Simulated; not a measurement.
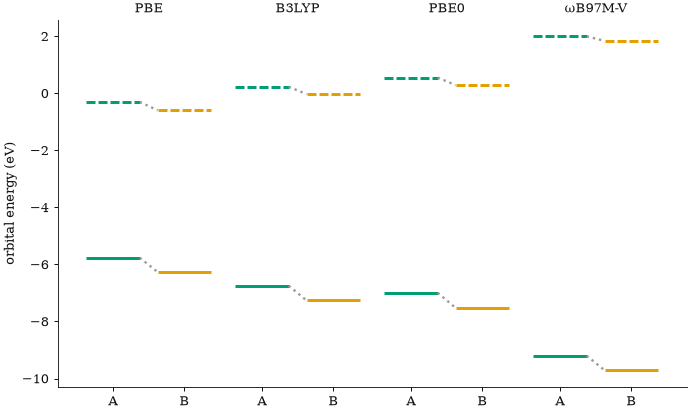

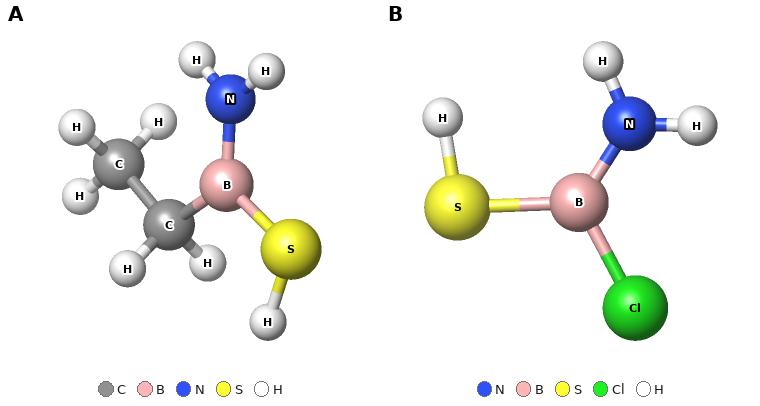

One change: A, C₂H₈BNS (SMILES CCB(N)S), becomes B, BNH₃SCl (SMILES NB(S)Cl). C₂H₅ on B is replaced by Cl. HOMO (solid) and LUMO (dashed) computed in def2-TZVPP at PBE0-D4/def2-TZVP geometries, both minima by their frequencies, gas phase. Empty levels above zero depend strongly on the basis.

**What does the change do to HOMO and LUMO?**

PBE: the HOMO falls by 0.50 eV, the LUMO falls by 0.29 eV, and the separation goes from 5.46 to 5.67 eV. B3LYP: the HOMO falls by 0.52 eV, the LUMO falls by 0.26 eV, and the separation goes from 6.97 to 7.23 eV. PBE0: the HOMO falls by 0.53 eV, the LUMO falls by 0.26 eV, and the separation goes from 7.54 to 7.81 eV. ωB97M-V: the HOMO falls by 0.51 eV, the LUMO falls by 0.16 eV, and the separation goes from 11.20 to 11.55 eV.

**Do the functionals agree on the effect?**

They agree on the direction for both levels; the HOMO shift lies between −0.53 and −0.50 eV and the LUMO shift between −0.29 and −0.16 eV, while the separations themselves differ by up to 5.9 eV between functionals.

Known limits of this run: one conformer of each flexible molecule.
